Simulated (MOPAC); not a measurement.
Run report: C3H6F2O (charge +1), single-point calculation

The run: single-point calculation of C3H6F2O, charge +1, multiplicity 2. Method and program: PM6, unrestricted (MOPAC 23.2.5).

The geometry was optimised with PM6.

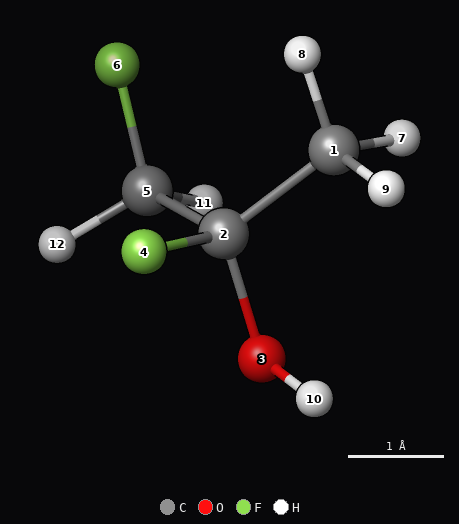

Figure 1. The structure (ball-and-stick view, seen at a tilt; atoms are numbered from 1 in the order of the input).

## Input (run.mop)
```
DISP UHF DOUBLET CHARGE=1 1SCF PM6 AUX(PRECISION=9) THREADS=1
job C3H6F2O

C     -1.241560 1     0.407747 1    -0.235609 1
C      0.200765 1    -0.041574 1    -0.360596 1
O      0.322920 1    -1.404882 1    -0.725423 1
F      0.794994 1     0.617829 1    -1.402619 1
C      1.076363 1     0.067038 1     0.904597 1
F      0.923214 1     1.302902 1     1.469323 1
H     -1.757652 1    -0.144270 1     0.561988 1
H     -1.322592 1     1.478262 1     0.010019 1
H     -1.813398 1     0.258499 1    -1.160827 1
H     -0.208702 1    -1.641236 1    -1.513406 1
H      0.769270 1    -0.689405 1     1.654295 1
H      2.153241 1    -0.066274 1     0.674238 1
```

Hardware: 1 thread of AMD EPYC (Zen 3), 64 GiB of memory available, shared host.

Launched with:
```bash
mopac run.mop
```

## Log
```
MOPAC v23.2.5
PM6 CALCULATION RESULTS

 *  PM6        - The PM6 Hamiltonian to be used
 *  DOUBLET    - SPIN STATE DEFINED AS A DOUBLET
 *  UHF        - UNRESTRICTED HARTREE-FOCK CALCULATION
 *
 *
 *
 *                 CHARGE ON SYSTEM = +1
 *
 *
 *
 *  1SCF       - DO 1 SCF AND THEN STOP
 *  THREADS=1  - MULTI-THREADING NOT USED
 *  AUX        - OUTPUT AUXILIARY INFORMATION
 *  DISP       - PRINT DISPERSION AND HYDROGEN BOND ENERGIES
DISP UHF DOUBLET CHARGE=1 1SCF PM6 AUX(PRECISION=9) THREADS=1
 job C3H6F2O

   ATOM   CHEMICAL          X               Y               Z
  NUMBER   SYMBOL      (ANGSTROMS)     (ANGSTROMS)     (ANGSTROMS)

     1       C         -1.24156000  *   0.40774700  *  -0.23560900  *
     2       C          0.20076500  *  -0.04157400  *  -0.36059600  *
     3       O          0.32292000  *  -1.40488200  *  -0.72542300  *
     4       F          0.79499400  *   0.61782900  *  -1.40261900  *
     5       C          1.07636300  *   0.06703800  *   0.90459700  *
     6       F          0.92321400  *   1.30290200  *   1.46932300  *
     7       H         -1.75765200  *  -0.14427000  *   0.56198800  *
     8       H         -1.32259200  *   1.47826200  *   0.01001900  *
     9       H         -1.81339800  *   0.25849900  *  -1.16082700  *
    10       H         -0.20870200  *  -1.64123600  *  -1.51340600  *
    11       H          0.76927000  *  -0.68940500  *   1.65429500  *
    12       H          2.15324100  *  -0.06627400  *   0.67423800  *

          CARTESIAN COORDINATES

    NO.       ATOM           X           Y           Z

     1         C         -1.2416      0.4077     -0.2356
     2         C          0.2008     -0.0416     -0.3606
     3         O          0.3229     -1.4049     -0.7254
     4         F          0.7950      0.6178     -1.4026
     5         C          1.0764      0.0670      0.9046
     6         F          0.9232      1.3029      1.4693
     7         H         -1.7577     -0.1443      0.5620
     8         H         -1.3226      1.4783      0.0100
     9         H         -1.8134      0.2585     -1.1608
    10         H         -0.2087     -1.6412     -1.5134
    11         H          0.7693     -0.6894      1.6543
    12         H          2.1532     -0.0663      0.6742

           Empirical Formula: C3 H6 O F2  =    12 atoms

      MOLECULAR POINT GROUP   :   C1

 DOUBLET STATE CALCULATION

          UHF CALCULATION, NO. OF ALPHA ELECTRONS =   19
                           NO. OF BETA  ELECTRONS =   18

 -------------------------------------------------------------------------------
 DISP UHF DOUBLET CHARGE=1 1SCF PM6 AUX(PRECISION=9) THREADS=1
 job C3H6F2O

     1SCF WAS SPECIFIED, SO BFGS WAS NOT USED
     SCF FIELD WAS ACHIEVED

                              PM6 CALCULATION

          FINAL HEAT OF FORMATION =         92.06482 KCAL/MOL =     385.19920 KJ/MOL

          TOTAL ENERGY            =     -38569.80856 KCAL/MOL = ELECTRONIC ENERGY + CORE-CORE REPULSION
          ENERGY OF ATOMS         =      38661.87338 KCAL/MOL
                              SUM =         92.06482 KCAL/MOL
          DISPERSION ENERGY       =          0.00000 KCAL/MOL
                              SUM =         92.06482 KCAL/MOL = FINAL HEAT OF FORMATION

          TOTAL ENERGY            =      -1672.54520 EV
          ELECTRONIC ENERGY       =      -5317.61322 EV
          CORE-CORE REPULSION     =       3645.06802 EV
          COSMO AREA              =        119.80 SQUARE ANGSTROMS
          COSMO VOLUME            =        108.93 CUBIC ANGSTROMS

          IONIZATION POTENTIAL    =         18.081498 EV
          ALPHA SOMO LUMO (EV)    =        -18.104 -6.054
          BETA  SOMO LUMO (EV)    =        -18.081-10.539
          NO. OF ALPHA ELECTRONS  =         19
          NO. OF BETA  ELECTRONS  =         18
          MOLECULAR WEIGHT        =         96.0766         POINT GROUP:  C1

          MOLECULAR DIMENSIONS (Angstroms)

            Atom       Atom       Distance
            H    12    H     9     4.38260
            H    10    F     6     3.82386
            H    11    F     4     2.96796

          SCF CALCULATIONS        =          1

          WALL-CLOCK TIME         =      0.016 SECONDS
          COMPUTATION TIME        =      0.021 SECONDS

   ATOM   CHEMICAL          X               Y               Z
  NUMBER   SYMBOL      (ANGSTROMS)     (ANGSTROMS)     (ANGSTROMS)

     1       C         -1.24156000  *   0.40774700  *  -0.23560900  *
     2       C          0.20076500  *  -0.04157400  *  -0.36059600  *
     3       O          0.32292000  *  -1.40488200  *  -0.72542300  *
     4       F          0.79499400  *   0.61782900  *  -1.40261900  *
     5       C          1.07636300  *   0.06703800  *   0.90459700  *
     6       F          0.92321400  *   1.30290200  *   1.46932300  *
     7       H         -1.75765200  *  -0.14427000  *   0.56198800  *
     8       H         -1.32259200  *   1.47826200  *   0.01001900  *
     9       H         -1.81339800  *   0.25849900  *  -1.16082700  *
    10       H         -0.20870200  *  -1.64123600  *  -1.51340600  *
    11       H          0.76927000  *  -0.68940500  *   1.65429500  *
    12       H          2.15324100  *  -0.06627400  *   0.67423800  *

                             CARTESIAN COORDINATES

   1    C       -1.241560000     0.407747000    -0.235609000
   2    C        0.200765000    -0.041574000    -0.360596000
   3    O        0.322920000    -1.404882000    -0.725423000
   4    F        0.794994000     0.617829000    -1.402619000
   5    C        1.076363000     0.067038000     0.904597000
   6    F        0.923214000     1.302902000     1.469323000
   7    H       -1.757652000    -0.144270000     0.561988000
   8    H       -1.322592000     1.478262000     0.010019000
   9    H       -1.813398000     0.258499000    -1.160827000
  10    H       -0.208702000    -1.641236000    -1.513406000
  11    H        0.769270000    -0.689405000     1.654295000
  12    H        2.153241000    -0.066274000     0.674238000

           Empirical Formula: C3 H6 O F2  =    12 atoms

      MOLECULAR POINT GROUP   :   C1

          ALPHA EIGENVALUES
 -48.28126 -46.57665 -42.30431 -33.98564 -30.90472 -27.97839 -25.97029 -24.84984
 -23.98906 -22.85332 -22.28401 -21.69540 -21.41186 -20.62761 -20.37362 -19.43073
 -19.24545 -18.31749 -18.10368  -6.05441  -3.50265  -3.33307  -3.12683  -2.64498
  -1.77289  -0.13829  -0.07363  -0.01026   0.30443   0.98645

           BETA EIGENVALUES
 -48.15180 -46.58268 -38.39980 -33.53877 -30.73430 -27.48994 -25.22324 -23.69237
 -23.21199 -22.42162 -21.68608 -21.55824 -20.53702 -20.28437 -19.37277 -19.09794
 -18.29901 -18.08150 -10.53856  -5.19851  -3.43703  -3.26798  -3.00738  -2.22290
  -1.76064  -0.12342  -0.06964   0.00814   0.30482   0.99309

              NET ATOMIC CHARGES AND DIPOLE CONTRIBUTIONS

  ATOM NO.   TYPE          CHARGE      No. of ELECS.   s-Pop       p-Pop
    1          C          -0.527309        4.5273     1.10254     3.42477
    2          C           0.241177        3.7588     1.17129     2.58753
    3          O           0.192659        5.8073     1.85690     3.95044
    4          F          -0.062084        7.0621     1.97681     5.08527
    5          C          -0.187507        4.1875     1.13994     3.04756
    6          F          -0.058201        7.0582     1.97504     5.08317
    7          H           0.217214        0.7828     0.78279
    8          H           0.258591        0.7414     0.74141
    9          H           0.209987        0.7900     0.79001
   10          H           0.328629        0.6714     0.67137
   11          H           0.188559        0.8114     0.81144
   12          H           0.198285        0.8017     0.80172
 DIPOLE           X         Y         Z       TOTAL
 POINT-CHG.    -2.478    -5.242    -1.800     6.071
 HYBRID        -0.136    -0.133    -0.640     0.667
 SUM           -2.614    -5.375    -2.439     6.456

          ATOMIC ORBITAL ELECTRON POPULATIONS

     Atom    s        px        py        pz
    1  C   1.10254   0.94899   1.23854   1.23723
    2  C   1.17129   0.97446   0.68957   0.92350
    3  O   1.85690   1.20756   1.40386   1.33903
    4  F   1.97681   1.80835   1.77636   1.50056
    5  C   1.13994   1.10296   0.97420   0.97041
    6  F   1.97504   1.97973   1.27711   1.82633
    7  H   0.78279
    8  H   0.74141
    9  H   0.79001
   10  H   0.67137
   11  H   0.81144
   12  H   0.80172

                    (SZ)    =    0.500000
                    (S**2)  =    0.769048

          ATOMIC ORBITAL SPIN POPULATIONS

    Atom   Total    s     px     py     pz
         Atomic
    1  C  0.0833  0.006  0.057  0.017  0.004
    2  C -0.0879 -0.008  0.001 -0.066 -0.016
    3  O  1.0266  0.024  0.603  0.102  0.297
    4  F  0.0504 -0.000  0.022  0.007  0.022
    5  C  0.0050  0.000  0.001  0.001  0.004
    6  F -0.0028  0.000  0.000 -0.002 -0.001
    7  H -0.0032 -0.003
    8  H  0.0009  0.001
    9  H -0.0029 -0.003
   10  H -0.0691 -0.069
   11  H -0.0000 -0.000
   12  H -0.0004 -0.000

 *                    *
 * JOB ENDED NORMALLY *
 *                    *

 TOTAL JOB TIME:             0.03 SECONDS

 == MOPAC DONE ==
```

## Results in brief

| quantity | value |
| --- | --- |
| outcome | converged |
| total energy | −61.464902 hartree |
| dispersion energy | 0.000000 hartree |
| heat of formation | 92.06 kcal/mol |
| basis functions | 30 |
| ⟨S²⟩ | 0.769 |
| peak memory | 0.067 GiB |

MOPAC's energies along a path are heats of formation.
